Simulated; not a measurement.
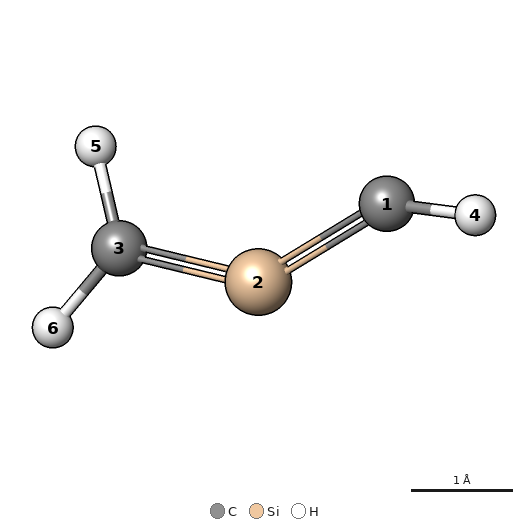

Atoms carry their numbers in the input. The species is neutral and a spin doublet. The computed structure is the end point of a PBE0-D4/def2-TZVP optimisation. No frequency run is at hand to confirm it as a minimum.

Estimate the angles Si2–C1–H4, C1–Si2–C3, Si2–C3–H5, Si2–C3–H6, H5–C3–H6.

```
    angle  degrees
Si2–C1–H4    146.0
C1–Si2–C3    140.9
Si2–C3–H5    121.0
Si2–C3–H6    121.6
 H5–C3–H6    117.4
```

The PBE0-D4/def2-TZVP relaxation behind this (6 atoms in its input) took 26 s on 2 threads of Arm Neoverse V2. The host was shared, so the time is rough. The program was a development build.
